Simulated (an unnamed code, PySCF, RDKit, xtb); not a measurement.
# Solving C2H7BMgO, step by step, part 2 of 2

Task: start from the formula C2H7BMgO, draw up candidate structures, narrow them down in stages, and characterise the one that lies lowest at 600 K.

xtb, the unnamed code and PySCF; isolated molecules. The steps go on from the part before.

## 11. c965a at CCSD(T)/def2-SVP

input.yaml

```yaml
crystal:
  periodic: [false, false, false]
  atoms:
    - {symbol: C, position_ang: [0.637353, -1.975184, 2.998312]}
    - {symbol: C, position_ang: [-2.405153, 0.007641, -2.103487]}
    - {symbol: B, position_ang: [1.026763, -1.357370, 1.596643]}
    - {symbol: Mg, position_ang: [-1.052258, -0.536668, -0.622967]}
    - {symbol: O, position_ang: [0.121982, -1.017436, 0.675526]}
    - {symbol: H, position_ang: [1.036239, -1.345493, 3.813080]}
    - {symbol: H, position_ang: [-0.447208, -2.097258, 3.144696]}
    - {symbol: H, position_ang: [1.124796, -2.957809, 3.126311]}
    - {symbol: H, position_ang: [2.219747, -1.185238, 1.350494]}
    - {symbol: H, position_ang: [-1.959647, 0.715597, -2.822224]}
    - {symbol: H, position_ang: [-3.300282, 0.493071, -1.679886]}
    - {symbol: H, position_ang: [-2.751332, -0.866689, -2.679833]}
basis:
  gaussian:
    orbitals: def2-SVP
correlation:
  method: ccsd_t
  frozen_orbitals: {B: 1, Mg: 1, O: 1, H: 0, C: 1}
```

Run with:

```console
$ dft run input.yaml --threads 2 --pin off --max-ram 4350MiB --events-out events.jsonl --progress --plain --runs-dir runs
```

What it wrote, shortened:

```text
Warning: RAYON_NUM_THREADS=2 ignored (pool sized by the plan → 2); use --threads N
Functional definition: HF
  name "HF"
[...]
1077 factors; integrals over basis functions are off by at most 1.3e-3 eV
[...]
mean field -10309.22752859 eV, -378.8571238301 hartree, gradient 1.8e-6 eV, S^2 0.000000; 0 other end points of the search recorded, 0 dependent functions left out
5 core orbitals not correlated: weight in the atoms' cores, before any rotation towards them, 1.000 or more for the frozen orbitals, at most 0.000 for the correlated occupied ones
reference -10309.22752859 eV, -378.8571238301 hartree; 17, 17 occupied and 87, 87 virtual orbitals, 1077 factors
second order -16.34224065 eV of doubles, -0.00000000 eV of singles
cycle   1  -17.08359041 eV  change   -7.4e-1 eV  update   1.0e-1
[...]
cycle   9  -17.64566016 eV  change   -1.1e-5 eV  update   2.5e-5
perturbative correction -0.47051607 eV, -0.0172911468 hartree
Total energy: -10327.34370482 eV, -379.5228810272 hartree
```

It took 22 s on 2 threads of Intel Xeon at 2.50GHz (Skylake/Cascade Lake), shared host; peak memory 0.61 GiB.

## 12. The ranking

Energies in kcal/mol from c724a; G adds the thermal terms to the CCSD(T)/def2-SVP + MP2/def2-TZVPP - MP2/def2-SVP energy. The columns left of the relaxed level are at the tight-binding geometries.

```csv
label,SMILES,spin,GFN2-xTB,HF/STO-3G,r2SCAN-D4/def2-SVP,PBE0-D3(BJ)/def2-SVP,HF/def2-SVP,MP2/def2-SVP,CCSD(T)/def2-SVP + MP2/def2-TZVPP - MP2/def2-SVP,G,share at equilibrium,T1
c724a,CB(C)[O][MgH],singlet,0.0,0.0,0.0,0.0,0.0,0.0,0.0,0.0,97.8 %,0.012
c965a,CB[O][Mg][CH3],singlet,22.4,8.3,12.6,5.5,6.2,4.3,3.5,4.5,2.2 %,0.012
c396b,CCB[O][MgH],singlet,-3.5,8.9,13.1,10.9,14.1,11.1,11.4,16.3,< 0.1 %,0.012
```

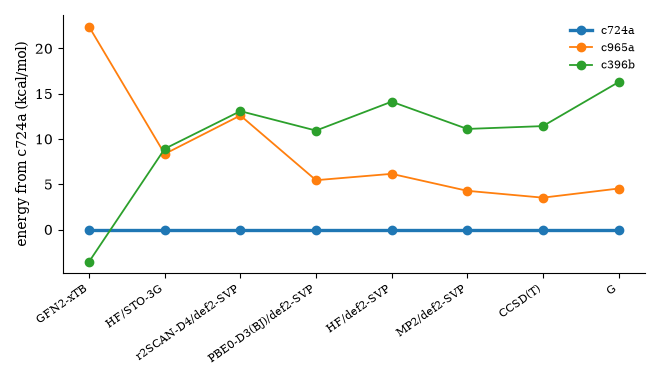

The finalists at each level, measured from c724a.

Lowest found: c724a, `CB(C)[O][MgH]`, a singlet of point group C2. Bond lengths: C1–B3 1.590 Å, C2–B3 1.590 Å, B3–O5 1.344 Å, Mg4–O5 1.807 Å, C1–H6 1.106 Å, C1–H7 1.101 Å, C1–H8 1.102 Å, C2–H9 1.106 Å, C2–H10 1.101 Å, C2–H11 1.102 Å, Mg4–H12 1.687 Å. Some angles: C1–B3–C2 119.4°, C1–B3–O5 120.3°, C2–B3–O5 120.3°, B3–O5–Mg4 179.8°, B3–C1–H6 108.5°, B3–C1–H7 113.2°, B3–C1–H8 112.7°, B3–C2–H9 108.5°, B3–C2–H10 113.2°, B3–C2–H11 112.7°.

```xyz
12

C    -0.2957   -1.3435   -2.5670
C    -1.2731    1.2185   -2.4300
B    -0.5532   -0.0153   -1.7322
Mg    0.3591    0.1664    1.2785
O    -0.1659    0.0639   -0.4473
H     0.5781   -1.1803   -3.2248
H    -0.0728   -2.2168   -1.9349
H    -1.1329   -1.5911   -3.2401
H    -2.3589    1.0134   -2.4705
H    -1.1377    2.1649   -1.8841
H    -0.9571    1.3587   -3.4767
H     0.8492    0.2629    2.8899
```

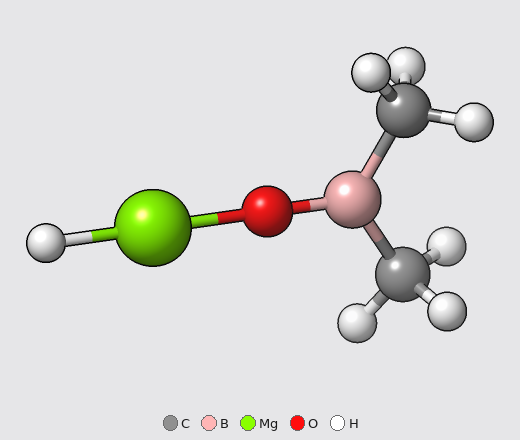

The lowest structure found, seen from a chosen angle (carbon grey, boron pink, magnesium green, oxygen red, hydrogen white).

## 13. Density, orbitals and dipole (PBE0/def2-TZVPD)

input.yaml

```yaml
crystal:
  periodic: [false, false, false]
  atoms:
    - symbol: C
      position_ang: [-0.295716, -1.343492, -2.567030]
    - symbol: C
      position_ang: [-1.273102, 1.218515, -2.429974]
    - symbol: B
      position_ang: [-0.553202, -0.015262, -1.732162]
    - symbol: Mg
      position_ang: [0.359101, 0.166407, 1.278462]
    - symbol: O
      position_ang: [-0.165892, 0.063899, -0.447327]
    - symbol: H
      position_ang: [0.578054, -1.180259, -3.224786]
    - symbol: H
      position_ang: [-0.072812, -2.216837, -1.934887]
    - symbol: H
      position_ang: [-1.132916, -1.591121, -3.240121]
    - symbol: H
      position_ang: [-2.358948, 1.013378, -2.470541]
    - symbol: H
      position_ang: [-1.137707, 2.164892, -1.884051]
    - symbol: H
      position_ang: [-0.957106, 1.358677, -3.476738]
    - symbol: H
      position_ang: [0.849203, 0.262880, 2.889861]
basis:
  gaussian: {orbitals: def2-TZVPD}
total_charge: 0
output: {forces: true, orbitals: {seedname: orbitals}}
hamiltonian: {xc: pbe0}
```

Run with:

```console
$ dft run input.yaml --threads 2 --pin off --max-ram 4350MiB --events-out events.jsonl --progress --plain --runs-dir runs
```

What it wrote, shortened:

```text
Warning: RAYON_NUM_THREADS=2 ignored (pool sized by the plan → 2); use --threads N
[... 2 set-up lines as earlier in the session ...]
[...]
1362 factors; their error is unknown
[...]
mean field -10351.68518274 eV, -380.4174138415 hartree, gradient 3.6e-5 eV, S^2 0.000000; 0 other end points of the search recorded, 0 dependent functions left out
[...]
reference -10351.68523387 eV, -380.4174157203 hartree; 22, 22 occupied and 227, 227 virtual orbitals, 1362 factors
[...]
Atom 7 at    -1.132916    -1.591121    -3.240121 Å, force     0.202896     0.044852     0.158098 eV/Å
Atom 8 at    -2.358948     1.013378    -2.470541 Å, force     0.234435     0.067409    -0.001552 eV/Å
Atom 9 at    -1.137707     2.164892    -1.884051 Å, force    -0.037011    -0.218437    -0.144305 eV/Å
Atom 10 at    -0.957106     1.358677    -3.476738 Å, force    -0.079799    -0.019397     0.247727 eV/Å
Atom 11 at     0.849203     0.262880     2.889861 Å, force     0.002446     0.000422     0.008247 eV/Å
Dipole moment:     0.075158     0.014539     0.247711 e Å
```

Wall time 16 s (2 threads of Intel Xeon at 2.50GHz (Skylake/Cascade Lake), shared host); peak memory 0.73 GiB.

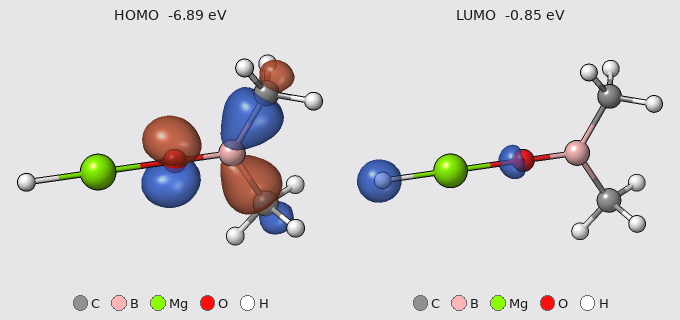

Frontier orbitals of this run, surfaces at ±0.2 Å^-3/2.

## 14. Frequencies after a tight-binding relaxation (GFN2-xTB)

start.xyz

```xyz
12
c724a
C     -0.295716    -1.343492    -2.567030
C     -1.273102     1.218515    -2.429974
B     -0.553202    -0.015262    -1.732162
Mg     0.359101     0.166407     1.278462
O     -0.165892     0.063899    -0.447327
H      0.578054    -1.180259    -3.224786
H     -0.072812    -2.216837    -1.934887
H     -1.132916    -1.591121    -3.240121
H     -2.358948     1.013378    -2.470541
H     -1.137707     2.164892    -1.884051
H     -0.957106     1.358677    -3.476738
H      0.849203     0.262880     2.889861
```

Run with:

```console
$ xtb start.xyz --gfn 2 --ohess tight
```

What it wrote, shortened:

```text
[...]
         ::                     SUMMARY                     ::
         :::::::::::::::::::::::::::::::::::::::::::::::::::::
         :: total energy             -13.767392015924 Eh    ::
         :: gradient norm              0.000116697272 Eh/a0 ::
         :: HOMO-LUMO gap              2.328751838877 eV    ::
         ::.................................................::
         :: SCC energy               -13.922585300465 Eh    ::
         :: -> isotropic ES            0.102284808719 Eh    ::
         :: -> anisotropic ES          0.014424602688 Eh    ::
         :: -> anisotropic XC          0.003298448275 Eh    ::
         :: -> dispersion             -0.005549359529 Eh    ::
         :: repulsion energy           0.155193284542 Eh    ::
         :: add. restraining           0.000000000000 Eh    ::
         :: total charge               0.000000000000 e     ::
         :::::::::::::::::::::::::::::::::::::::::::::::::::::
[...]
          | TOTAL ENERGY              -13.767392015925 Eh   |
          | TOTAL ENTHALPY            -13.672643352390 Eh   |
          | TOTAL FREE ENERGY         -13.716348409076 Eh   |
          | GRADIENT NORM               0.000116653710 Eh/α |
[...]
```

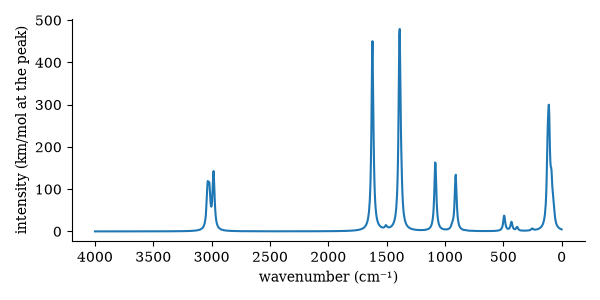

Harmonic infrared spectrum, unscaled, lines broadened by 10 cm⁻¹.

## 15. Electronic excitations (TD-B3LYP/def2-SVPD)

An in-house driver calls PySCF's response routines at TD-B3LYP/def2-SVPD; it has no typed input.

What it wrote:

```text
coarse grid: 10312 points
cycle   1  E = -380.2618366884  dE =  1.964e-01  |g| = 9.516e-01  |ddm| = 5.296e+00
cycle   2  E = -379.1936178405  dE =  1.068e+00  |g| = 2.302e+00  |ddm| = 2.706e+00
cycle   3  E = -380.4454376488  dE = -1.252e+00  |g| = 2.595e-01  |ddm| = 2.001e+00
cycle   4  E = -380.4588952304  dE = -1.346e-02  |g| = 1.305e-01  |ddm| = 4.920e-01
cycle   5  E = -380.4629879459  dE = -4.093e-03  |g| = 1.973e-02  |ddm| = 1.769e-01
cycle   6  E = -380.4631173716  dE = -1.294e-04  |g| = 5.071e-03  |ddm| = 4.754e-02
cycle   7  E = -380.4631229600  dE = -5.588e-06  |g| = 9.019e-04  |ddm| = 8.928e-03
final grid: 93968 points
cycle   8  E = -380.5168144248  dE = -3.260e-05  |g| = 4.848e-03  |ddm| = 8.836e-02
cycle   9  E = -380.5168118716  dE =  2.553e-06  |g| = 5.779e-03  |ddm| = 1.456e-02
cycle  10  E = -380.5168202342  dE = -8.363e-06  |g| = 7.780e-04  |ddm| = 6.994e-03
cycle  11  E = -380.5168203431  dE = -1.089e-07  |g| = 2.402e-04  |ddm| = 8.603e-04
cycle  12  E = -380.5168203535  dE = -1.041e-08  |g| = 5.716e-05  |ddm| = 2.941e-04
cycle  13  E = -380.5168203544  dE = -8.598e-10  |g| = 9.884e-06  |ddm| = 1.201e-04
converged SCF energy = -380.5168203544

Static polarisability (au): isotropic 70.811, principal 58.008 70.647 83.779

Singlet excitations
state   eV       nm        f      main configurations
  1   4.7540    260.8   0.02875   H->L 0.99
  2   5.1725    239.7   0.00008   H->L+1 0.97
  3   5.4133    229.0   0.05129   H->L+2 0.98
  4   6.1700    200.9   0.00000   H->L+5 0.94
  5   6.4895    191.1   0.02642   H->L+3 0.55, H->L+4 0.44
  6   6.5372    189.7   0.09810   H-1->L+1 0.77, H-2->L 0.22
  7   6.6556    186.3   0.17679   H-1->L+2 0.97
  8   6.7446    183.8   0.12156   H-2->L 0.77, H-1->L+1 0.22

Triplet excitations (Tamm-Dancoff, eV): 4.5898 5.1315 5.1507
```

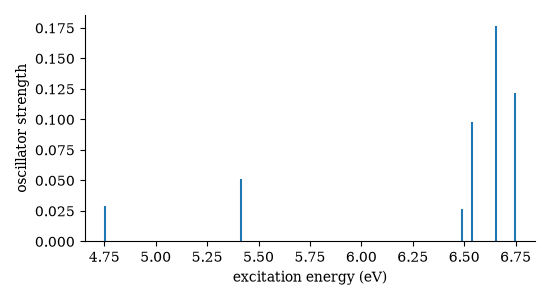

Vertical excitations as sticks.

The roots found:

```csv
excited state,energy (eV),strength
1,4.754,0.0288
2,5.173,0.0001
3,5.413,0.0513
4,6.170,0.0000
5,6.489,0.0264
6,6.537,0.0981
7,6.656,0.1768
8,6.745,0.1216
```

## 16. NMR shieldings (GIAO PBE0/pcSseg-1)

An in-house driver calls PySCF's response routines at GIAO PBE0/pcSseg-1; it has no typed input.

What it wrote:

```text
coarse grid: 10312 points
cycle   1  E = -380.1044845970  dE =  2.192e-01  |g| = 9.131e-01  |ddm| = 2.984e+00
cycle   2  E = -379.6147359118  dE =  4.897e-01  |g| = 1.763e+00  |ddm| = 2.316e+00
cycle   3  E = -380.2691589283  dE = -6.544e-01  |g| = 2.051e-01  |ddm| = 1.808e+00
cycle   4  E = -380.2773406276  dE = -8.182e-03  |g| = 7.904e-02  |ddm| = 2.002e-01
cycle   5  E = -380.2788679166  dE = -1.527e-03  |g| = 7.688e-03  |ddm| = 6.470e-02
cycle   6  E = -380.2788874979  dE = -1.958e-05  |g| = 2.516e-03  |ddm| = 1.155e-02
cycle   7  E = -380.2788890600  dE = -1.562e-06  |g| = 4.033e-04  |ddm| = 2.465e-03
final grid: 93968 points
cycle   8  E = -380.3165697422  dE = -1.934e-05  |g| = 8.642e-03  |ddm| = 1.645e-02
cycle   9  E = -380.3165514330  dE =  1.831e-05  |g| = 1.304e-02  |ddm| = 1.412e-02
cycle  10  E = -380.3165848137  dE = -3.338e-05  |g| = 1.748e-03  |ddm| = 9.215e-03
cycle  11  E = -380.3165853973  dE = -5.836e-07  |g| = 1.636e-04  |ddm| = 1.376e-03
cycle  12  E = -380.3165854024  dE = -5.128e-09  |g| = 2.748e-05  |ddm| = 1.312e-04
cycle  13  E = -380.3165854026  dE = -1.329e-10  |g| = 5.483e-06  |ddm| = 2.692e-05
converged SCF energy = -380.3165854026

GIAO shielding tensors (ppm)
atom      isotropic    diamagn.    paramagn.     s11        s22        s33       span
  0 C      174.298     253.793     -79.496    163.574    164.852    194.467     30.892
  1 C      174.338     253.653     -79.315    163.619    164.941    194.453     30.834
  2 B       49.884     186.270    -136.386     11.004     43.098     95.551     84.548
  3 Mg     512.764     710.301    -197.537    417.020    431.368    689.905    272.885
  4 O      129.733     408.607    -278.874     15.257     81.678    292.264    277.007
  5 H       30.991      29.934       1.056     28.096     29.036     35.840      7.745
  6 H       31.467      32.223      -0.756     27.760     29.835     36.808      9.048
  7 H       30.791      29.356       1.436     27.207     29.872     35.295      8.088
  8 H       30.993      29.789       1.204     28.101     29.030     35.848      7.747
  9 H       31.463      31.941      -0.478     27.753     29.830     36.807      9.054
 10 H       30.794      29.221       1.573     27.207     29.877     35.298      8.091
 11 H       26.446      27.009      -0.563     23.820     23.921     31.595      7.775
```

Isotropic shieldings, averaged over atoms that the bond graph makes equivalent (absolute, not shifts):

| atoms | shielding (ppm) |
| --- | --- |
| C1, C2 | 174.3 |
| B3 | 49.9 |
| Mg4 | 512.8 |
| O5 | 129.7 |
| H6, H7, H8, H9, H10, H11 | 31.08 |
| H12 | 26.45 |

## 17. The cation at the same geometry (PBE0/def2-TZVPD)

input.yaml, as its differences from that of step 13:

```diff
@@ -28,5 +28,9 @@
 basis:
-  gaussian: {orbitals: def2-TZVPD}
-total_charge: 0
-output: {forces: true, orbitals: {seedname: orbitals}}
-hamiltonian: {xc: pbe0}
+  gaussian:
+    orbitals: def2-TZVPD
+hamiltonian:
+  xc: {name: PBE0}
+magnetization:
+  spin_polarized: true
+  initial_magnetization: 1
+total_charge: 1
```

Run with:

```console
$ dft run input.yaml --threads 2 --pin off --max-ram 4350MiB --events-out events.jsonl --progress --plain --runs-dir runs
```

What it wrote, shortened:

```text
Warning: RAYON_NUM_THREADS=2 ignored (pool sized by the plan → 2); use --threads N
[... 2 set-up lines as earlier in the session ...]
[...]
1362 factors; their error is unknown
[...]
mean field -10342.81050187 eV, -380.0912753350 hartree, gradient 7.2e-6 eV, S^2 0.756319; 3 other end points of the search recorded, 0 dependent functions left out
reference -10342.81054790 eV, -380.0912770264 hartree; 22, 21 occupied and 227, 228 virtual orbitals, 1362 factors
Total energy: -10342.81054790 eV, -380.0912770264 hartree
```

Wall time 65 s (2 threads of Intel Xeon at 2.50GHz (Skylake/Cascade Lake), shared host); peak memory 1.1 GiB.

Difference from the parent: 8.87 eV.

## 18. The anion at the same geometry (PBE0/def2-TZVPD)

input.yaml

```yaml
basis:
  gaussian: {orbitals: def2-TZVPD}
crystal:
  periodic: [false, false, false]
  atoms:
    - {symbol: C, position_ang: [-0.295716, -1.343492, -2.567030]}
    - {symbol: C, position_ang: [-1.273102, 1.218515, -2.429974]}
    - {symbol: B, position_ang: [-0.553202, -0.015262, -1.732162]}
    - {symbol: Mg, position_ang: [0.359101, 0.166407, 1.278462]}
    - {symbol: O, position_ang: [-0.165892, 0.063899, -0.447327]}
    - {symbol: H, position_ang: [0.578054, -1.180259, -3.224786]}
    - {symbol: H, position_ang: [-0.072812, -2.216837, -1.934887]}
    - {symbol: H, position_ang: [-1.132916, -1.591121, -3.240121]}
    - {symbol: H, position_ang: [-2.358948, 1.013378, -2.470541]}
    - {symbol: H, position_ang: [-1.137707, 2.164892, -1.884051]}
    - {symbol: H, position_ang: [-0.957106, 1.358677, -3.476738]}
    - {symbol: H, position_ang: [0.849203, 0.262880, 2.889861]}
hamiltonian: {xc: {name: PBE0}}
magnetization: {spin_polarized: true, initial_magnetization: 1}
total_charge: -1
scf: {lower_state_search: "off"}
```

Run with:

```console
$ dft run input.yaml --threads 2 --pin off --max-ram 4350MiB --events-out events.jsonl --progress --plain --runs-dir runs
```

What it wrote, shortened:

```text
Warning: RAYON_NUM_THREADS=2 ignored (pool sized by the plan → 2); use --threads N
[... 2 set-up lines as earlier in the session ...]
[...]
1362 factors; their error is unknown
[...]
mean field -10351.42143107 eV, -380.4077211465 hartree, gradient 4.2e-6 eV, S^2 0.751476; 0 other end points of the search recorded, 0 dependent functions left out
reference -10351.42148640 eV, -380.4077231798 hartree; 23, 22 occupied and 226, 227 virtual orbitals, 1362 factors
Total energy: -10351.42148640 eV, -380.4077231798 hartree
Checks for a lower state left out: stability, starts, cluster_reference, orbital_swaps, neighbouring_geometries, increment
```

It took 20 s on 2 threads of Intel Xeon at 2.50GHz (Skylake/Cascade Lake), shared host; peak memory 0.78 GiB.

Parent less the species with the added electron: -0.26 eV. The extra electron isn't bound at this geometry, so the number measures the basis, not the molecule.

## 19. The triplet at the same geometry (PBE0/def2-TZVPD)

input.yaml, as its differences from that of step 18:

```diff
@@ -1,3 +1 @@
-basis:
-  gaussian: {orbitals: def2-TZVPD}
 crystal:
@@ -17,5 +15,9 @@
     - {symbol: H, position_ang: [0.849203, 0.262880, 2.889861]}
-hamiltonian: {xc: {name: PBE0}}
-magnetization: {spin_polarized: true, initial_magnetization: 1}
-total_charge: -1
-scf: {lower_state_search: "off"}
+basis:
+  gaussian:
+    orbitals: def2-TZVPD
+magnetization:
+  spin_polarized: true
+  initial_magnetization: 2
+hamiltonian:
+  xc: {name: PBE0}
```

Run with:

```console
$ dft run input.yaml --threads 2 --pin off --max-ram 4350MiB --events-out events.jsonl --progress --plain --runs-dir runs
```

What it wrote, shortened:

```text
Warning: RAYON_NUM_THREADS=2 ignored (pool sized by the plan → 2); use --threads N
[... 2 set-up lines as earlier in the session ...]
[...]
1362 factors; their error is unknown
[...]
mean field -10346.85978641 eV, -380.2400837970 hartree, gradient 2.1e-5 eV, S^2 2.008795; 5 other end points of the search recorded, 0 dependent functions left out
reference -10346.85984845 eV, -380.2400860769 hartree; 23, 21 occupied and 226, 228 virtual orbitals, 1362 factors
Total energy: -10346.85984845 eV, -380.2400860769 hartree
```

It took 62 s on 2 threads of Intel Xeon at 2.50GHz (Skylake/Cascade Lake), shared host; peak memory 0.85 GiB.

It lies 4.83 eV above the singlet.

## 20. Outcome

What follows sums up all 2 parts.

```
                                                       quantity                                                                    value
                                         lowest structure found                                               CB(C)[O][MgH], singlet, C2
                                                  next finalist                        CB[O][Mg][CH3], singlet, 4.5 kcal/mol higher in G
                      share at equilibrium, among the finalists                                                                   97.8 %
                                                         funnel  85 starts, 67 minima at GFN2-xTB, 7 screening runs, 3 relaxed, 3 ranked
harmonic wavenumbers, lowest and highest (PBE0-D3(BJ)/def2-SVP)                                                         48 and 3152 cm⁻¹
                            rotational constants, same geometry                                            0.2516, 0.06801, 0.05462 cm⁻¹
                                dipole moment (PBE0/def2-TZVPD)                                                                   1.25 D
                                  HOMO energy (PBE0/def2-TZVPD)                                                                 -6.89 eV
                                  LUMO energy (PBE0/def2-TZVPD)                                                                 -0.85 eV
                                HOMO–LUMO gap (PBE0/def2-TZVPD)                                                                  6.03 eV
                         lowest excitation (TD-B3LYP/def2-SVPD)                                                      4.75 eV (f = 0.029)
                   strongest of the states computed, same level                                                      6.66 eV (f = 0.177)
            lowest triplet excitation, same level, Tamm-Dancoff                                                                  4.59 eV
                                     vertical ionisation energy                                                                  8.87 eV
                                     vertical electron affinity                       -0.26 eV (unbound: the value depends on the basis)
                                  vertical triplet less singlet                                                                 +4.83 eV
```

What this shows: The search ends on `CB(C)[O][MgH]`. Among the finalists first place is clear (4.5 kcal/mol); structures outside the list aren't covered. HF/STO-3G, r2SCAN-D4/def2-SVP, PBE0-D3(BJ)/def2-SVP, HF/def2-SVP and MP2/def2-SVP already put its bonding pattern lowest among the structures in one piece; GFN2-xTB favours the singlet CCB[O][MgH]. Lowest found is not proven lowest: the search is finite, and each finalist counts with one conformer. Patterns outside the rules of the enumeration were met only by chance. Bonds to the alkali or alkaline-earth atom are largely ionic, and its place along soft bends is ill-defined. The lowest isomer need not be the one that is made and kept in a bottle, which depends on barriers.
